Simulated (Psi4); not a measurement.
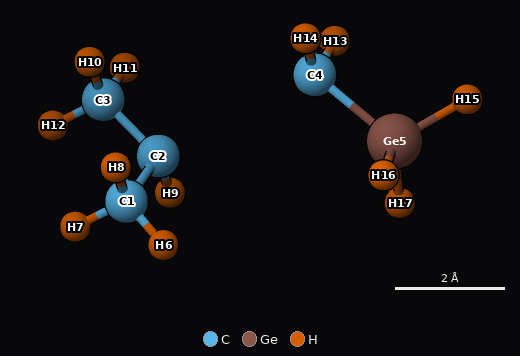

*The structure as given in the input (ball-and-stick view, seen at a tilt; atoms are numbered from 1 in the order of the input). Sticks mark near contacts.*

Bond lengths as drawn: C–C 1.52 Å, C–Ge 1.96 Å, C–H 1.09 to 1.10 Å and Ge–H 1.54 Å.

## C$_{4}$H$_{12}$Ge: single-point calculation (part 1 of 2)

The run: single-point calculation of C$_{4}$H$_{12}$Ge. Method and program: r2SCAN/def2-SVP, UKS, dispersion D4 (Psi4 1.11).

## What the program printed
```
=> Loading Basis Set <=

    Name: DEF2-SVP
    Role: ORBITAL
    Keyword: BASIS

         ---------------------------------------------------------
                                   SCF
                              UHF Reference
                        1 Threads,   1525 MiB Core
         ---------------------------------------------------------

  ==> Geometry <==

    Molecular point group: c1
    Full point group: C1

    Geometry (in Bohr), charge = 0, multiplicity = 1:

       Center              X                  Y                   Z               Mass
    ------------   -----------------  -----------------  -----------------  -----------------
         C           -1.743681496562    -1.132810677138     6.101981609649    12.000000000000
         C            0.912857693438    -1.396144017138     5.032132059649    12.000000000000
         C            2.207168903438    -3.733376187138     6.102831989649    12.000000000000
         C            0.910654273438    -1.572332627138    -1.315847270351    12.000000000000
         GE          -0.407977726562     1.464173792862    -2.987310030351    73.921177761000
         H           -2.664696216562     0.606247582862     5.474838199649     1.007825032230
         H           -1.713181326562    -1.114555927138     8.166582989649     1.007825032230
         H           -2.930316126562    -2.718649947138     5.503751009649     1.007825032230
         H            2.007387063438     0.263413472862     5.626091879649     1.007825032230
         H            1.175491823438    -5.445109007138     5.568757589649     1.007825032230
         H            4.137996573438    -3.915848137138     5.392861879649     1.007825032230
         H            2.289995603438    -3.666782237138     8.166261739649     1.007825032230
         H            2.837003283438    -1.848119257138    -2.016236470351     1.007825032230
         H           -0.191622976562    -3.195116037138    -1.979443500351     1.007825032230
         H            0.345512773438     1.454876342862    -5.798126460351     1.007825032230
         H           -3.308801806562     1.628050842862    -2.831483210351     1.007825032230
         H            0.708359083438     3.844491712862    -1.732720860351     1.007825032230

  Running in c1 symmetry.

  Rotational constants: A =      0.18969  B =      0.02272  C =      0.02113 [cm^-1]
  Rotational constants: A =   5686.89857  B =    681.03287  C =    633.48193 [MHz]
  Nuclear repulsion =  299.413030915711772

  Charge       = 0
  Multiplicity = 1
  Electrons    = 68
  Nalpha       = 34
  Nbeta        = 34

  ==> Algorithm <==

  SCF Algorithm Type is DF.
  DIIS enabled.
  MOM disabled.
  Fractional occupation disabled.
  Guess Type is SAD.
  Energy threshold   = 1.00e-06
  Density threshold  = 1.00e-06
  Integral threshold = 1.00e-12

  ==> Primary Basis <==

  Basis Set: DEF2-SVP
    Blend: DEF2-SVP
    Number of shells: 72
    Number of basis functions: 148
    Number of Cartesian functions: 155
    Spherical Harmonics?: true
    Max angular momentum: 2

   => Loading Basis Set <=

    Name: (DEF2-SVP AUX)
    Role: JKFIT
    Keyword: DF_BASIS_SCF

  ==> Integral Setup <==

  DFHelper Memory: AOs need 0.117 GiB; user supplied 1.118 GiB.
  SCF_SUBTYPE=INCORE selected. In-core MEM_DF algorithm will be used.
  Using in-core AOs.

  ==> MemDFJK: Density-Fitted J/K Matrices <==

    J tasked:                   Yes
    K tasked:                   Yes
    wK tasked:                   No
    Memory [MiB]:              1144
    Algorithm:                 Core
    Schwarz Cutoff:           1E-12
    Mask sparsity (%):      15.9332
    Fitting Condition:        1E-10

   => Auxiliary Basis Set <=

  Basis Set: (DEF2-SVP AUX)
    Blend: DEF2-UNIVERSAL-JKFIT
    Number of shells: 232
    Number of basis functions: 782
    Number of Cartesian functions: 967
    Spherical Harmonics?: true
    Max angular momentum: 5

  Minimum eigenvalue in the overlap matrix is 3.2763512008E-03.
  Reciprocal condition number of the overlap matrix is 5.3913208672E-04.
    Using symmetric orthogonalization.

  ==> Pre-Iterations <==

  SCF Guess: Superposition of Atomic Densities via on-the-fly atomic UHF (no occupation information).

   -------------------------
    Irrep   Nso     Nmo
   -------------------------
     A        148     148
   -------------------------
    Total     148     148
   -------------------------

  ==> Iterations <==

                           Total Energy        Delta E     RMS |[F,P]|

   @DF-UHF iter SAD: -2228.22276234920946   -2.22822e+03   0.00000e+00
  Mixing beta HOMO/LUMO orbitals (34,35)
   @DF-UHF iter   1: -2231.90925181193415   -3.68649e+00   1.45573e-02 ADIIS/DIIS
   @DF-UHF iter   2: -2232.34909283409888   -4.39841e-01   1.30336e-02 ADIIS/DIIS
   @DF-UHF iter   3: -2232.72896091794337   -3.79868e-01   8.31598e-03 ADIIS/DIIS
   @DF-UHF iter   4: -2233.23059051875953   -5.01630e-01   1.46235e-03 ADIIS/DIIS
   @DF-UHF iter   5: -2233.28146894246765   -5.08784e-02   6.43187e-04 ADIIS/DIIS
   @DF-UHF iter   6: -2233.30673114953333   -2.52622e-02   4.13296e-04 ADIIS/DIIS
   @DF-UHF iter   7: -2233.31936713615414   -1.26360e-02   1.52575e-04 ADIIS/DIIS
   @DF-UHF iter   8: -2233.32070425404709   -1.33712e-03   9.11249e-05 DIIS
   @DF-UHF iter   9: -2233.32143543775646   -7.31184e-04   3.46891e-05 DIIS
   @DF-UHF iter  10: -2233.32151243939643   -7.70016e-05   1.51671e-05 DIIS
   @DF-UHF iter  11: -2233.32152521528315   -1.27759e-05   4.97688e-06 DIIS
   @DF-UHF iter  12: -2233.32152654137599   -1.32609e-06   1.92608e-06 DIIS
   @DF-UHF iter  13: -2233.32152670684900   -1.65473e-07   9.23073e-07 DIIS
  Energy and wave function converged.

    Wavefunction stable under totally symmetric rotations.
    Lowest totally symmetric eigenvalue: 0.161436
    Lowest UHF->UHF stability eigenvalues:
       A 0.161436

    Stability analysis over.

  ==> Post-Iterations <==

   @Spin Contamination Metric:   9.916237537E-01
   @S^2 Expected:                0.000000000E+00
   @S^2 Observed:                9.916237537E-01
   @S   Expected:                0.000000000E+00
   @S   Observed:                0.000000000E+00

    Orbital Energies [Eh]
    ---------------------

    Alpha Occupied:

       1A   -405.189688     2A    -52.117371     3A    -46.218556
       4A    -46.218507     5A    -46.218307     6A    -11.255354
       7A    -11.221267     8A    -11.221161     9A    -11.216648
      10A     -7.174266    11A     -5.152748    12A     -5.152439
      13A     -5.151736    14A     -1.627081    15A     -1.626670
      16A     -1.626106    17A     -1.622982    18A     -1.622228
      19A     -1.019373    20A     -0.936562    21A     -0.916811
      22A     -0.738745    23A     -0.703457    24A     -0.603156
      25A     -0.572778    26A     -0.570220    27A     -0.547418
      28A     -0.529900    29A     -0.498778    30A     -0.474585
      31A     -0.468027    32A     -0.457056    33A     -0.452359
      34A     -0.408971

    Alpha Virtual:

      35A      0.128275    36A      0.160495    37A      0.183348
      38A      0.192957    39A      0.194082    40A      0.226484
      41A      0.229958    42A      0.237073    43A      0.240280
      44A      0.256850    45A      0.261800    46A      0.278203
      47A      0.294205    48A      0.307142    49A      0.372153
      50A      0.395096    51A      0.441749    52A      0.449318
      53A      0.454506    54A      0.510986    55A      0.521306
      56A      0.555353    57A      0.578646    58A      0.615098
      59A      0.620523    60A      0.625742    61A      0.636475
      62A      0.663988    63A      0.680944    64A      0.697748
      65A      0.736592    66A      0.772315    67A      0.809965
      68A      0.846922    69A      0.859815    70A      0.865028
      71A      0.893599    72A      0.901281    73A      0.904313
      74A      0.910509    75A      0.925327    76A      0.940588
      77A      0.947714    78A      0.949276    79A      0.967975
      80A      0.981998    81A      0.985668    82A      1.041205
      83A      1.098838    84A      1.123777    85A      1.126697
      86A      1.135797    87A      1.259304    88A      1.388540
      89A      1.415709    90A      1.508209    91A      1.551172
      92A      1.563184    93A      1.635769    94A      1.656242
      95A      1.742978    96A      1.787005    97A      1.801156
      98A      1.816635    99A      1.821665   100A      1.853114
     101A      1.870797   102A      1.908444   103A      1.920492
     104A      1.941376   105A      2.008637   106A      2.022267
     107A      2.025307   108A      2.063792   109A      2.084656
     110A      2.110649   111A      2.120605   112A      2.126433
     113A      2.160978   114A      2.162326   115A      2.175259
     116A      2.178479   117A      2.191702   118A      2.228505
     119A      2.252116   120A      2.260127   121A      2.313977
     122A      2.445590   123A      2.461119   124A      2.464409
     125A      2.489960   126A      2.560580   127A      2.576321
     128A      2.690034   129A      2.717002   130A      2.740374
     131A      2.840549   132A      2.853755   133A      2.866156
     134A      2.896112   135A      2.938573   136A      2.948408
     137A      2.982999   138A      3.067025   139A      3.088146
     140A      3.092213   141A      3.131641   142A      3.204042
     143A      3.244484   144A      3.269589   145A      3.281968
     146A      3.352847   147A      3.358745   148A      3.424512

    Beta Occupied:

       1A   -405.189882     2A    -52.117309     3A    -46.218479
       4A    -46.218443     5A    -46.218259     6A    -11.244264
       7A    -11.228160     8A    -11.219274     9A    -11.219180
      10A     -7.174455    11A     -5.152515    12A     -5.152359
      13A     -5.152199    14A     -1.626606    15A     -1.626048
      16A     -1.625864    17A     -1.622605    18A     -1.622181
      19A     -1.052421    20A     -0.918413    21A     -0.863478
      22A     -0.781992    23A     -0.695506    24A     -0.619767
      25A     -0.598801    26A     -0.557705    27A     -0.554927
      28A     -0.536430    29A     -0.482466    30A     -0.477878
      31A     -0.466521    32A     -0.455469    33A     -0.431116
      34A     -0.375930

    Beta Virtual:

      35A      0.088823    36A      0.156014    37A      0.185653
      38A      0.192963    39A      0.209942    40A      0.228611
      41A      0.229347    42A      0.240058    43A      0.252127
      44A      0.257374    45A      0.268552    46A      0.273626
      47A      0.295174    48A      0.304064    49A      0.361664
      50A      0.387103    51A      0.424920    52A      0.449063
      53A      0.452359    54A      0.519645    55A      0.524051
      56A      0.559910    57A      0.580381    58A      0.610794
      59A      0.617248    60A      0.630039    61A      0.637264
      62A      0.663258    63A      0.682373    64A      0.706110
      65A      0.713478    66A      0.784211    67A      0.816708
      68A      0.843819    69A      0.863913    70A      0.875794
      71A      0.882170    72A      0.896889    73A      0.900890
      74A      0.917878    75A      0.923739    76A      0.933473
      77A      0.938901    78A      0.947255    79A      0.965811
      80A      0.979756    81A      0.998508    82A      1.032862
      83A      1.103700    84A      1.126641    85A      1.129612
      86A      1.141213    87A      1.255463    88A      1.376789
      89A      1.399696    90A      1.529027    91A      1.555813
      92A      1.582053    93A      1.637579    94A      1.651179
      95A      1.722768    96A      1.799200    97A      1.803308
      98A      1.813363    99A      1.818848   100A      1.838202
     101A      1.897772   102A      1.903497   103A      1.914522
     104A      1.927043   105A      2.002794   106A      2.020324
     107A      2.025149   108A      2.059067   109A      2.080730
     110A      2.108958   111A      2.109897   112A      2.116387
     113A      2.148611   114A      2.158235   115A      2.181429
     116A      2.183027   117A      2.197074   118A      2.258445
     119A      2.263109   120A      2.268077   121A      2.301039
     122A      2.433839   123A      2.450209   124A      2.495347
     125A      2.531348   126A      2.547908   127A      2.554673
     128A      2.708933   129A      2.714748   130A      2.738696
     131A      2.835052   132A      2.853200   133A      2.866896
     134A      2.883095   135A      2.932813   136A      2.938102
     137A      2.987204   138A      3.060745   139A      3.089186
     140A      3.092782   141A      3.144352   142A      3.196533
     143A      3.239103   144A      3.274481   145A      3.293423
     146A      3.346486   147A      3.355573   148A      3.418091

    Final Occupation by Irrep:
              A
    DOCC [    34 ]
    SOCC [     0 ]
    NA   [    34 ]
    NB   [    34 ]

  @DF-UHF Final Energy: -2233.32152670684900

   => Energetics <=

    Nuclear Repulsion Energy =            299.4130309157117722
    One-Electron Energy =               -3702.4402990421367576
    Two-Electron Energy =                1169.7057414195758156
    Total Energy =                      -2233.3215267068489993

  UHF NO Occupations:
  HONO-2 :   32  A 1.9983019
  HONO-1 :   33  A 1.9978541
  HONO-0 :   34  A 1.1645486
  LUNO+0 :   35  A 0.8354514
  LUNO+1 :   36  A 0.0021459
  LUNO+2 :   37  A 0.0016981
  LUNO+3 :   38  A 0.0013907

Computation Completed

Properties will be evaluated at   0.000000,   0.000000,   0.000000 [a0]

Properties computed using the SCF density matrix

 Multipole Moments:

 ------------------------------------------------------------------------------------
     Multipole            Electronic (a.u.)      Nuclear  (a.u.)        Total (a.u.)
 ------------------------------------------------------------------------------------

 L = 1.  Multiply by 2.5417464519 to convert [e a0] to [Debye]
 Dipole X            :         -3.2762325            3.3598367            0.0836042
 Dipole Y            :         14.0300378          -14.2615203           -0.2314825
 Dipole Z            :        -29.3915767           29.4738041            0.0822274
 Magnitude           :                                                    0.2594902

 ------------------------------------------------------------------------------------

	total time  =         20 seconds =       0.33 minutes

   => Loading Basis Set <=

    Name: DEF2-SVP
    Role: ORBITAL
    Keyword: BASIS

   => R2SCAN-D4(BJ,EEQ)ATM: Empirical Dispersion <=

        a1 =       0.515592
        a2 =       5.773429
       alp =      16.000000
        s6 =       1.000000
        s8 =       0.601875
        s9 =       1.000000
        ga =       3.000000
        gc =       2.000000
        wf =       6.000000

         ---------------------------------------------------------
                                   SCF
                              UKS Reference
                        1 Threads,   1525 MiB Core
         ---------------------------------------------------------

  ==> Geometry <==

    Molecular point group: c1
    Full point group: C1

    Geometry (in Bohr), charge = 0, multiplicity = 1:
```

Time and hardware: the Psi4 run behind this (17 atoms in its input) took 89 s of wall time on one thread of AMD EPYC 7R43 (Zen 3). The host was shared with other jobs.
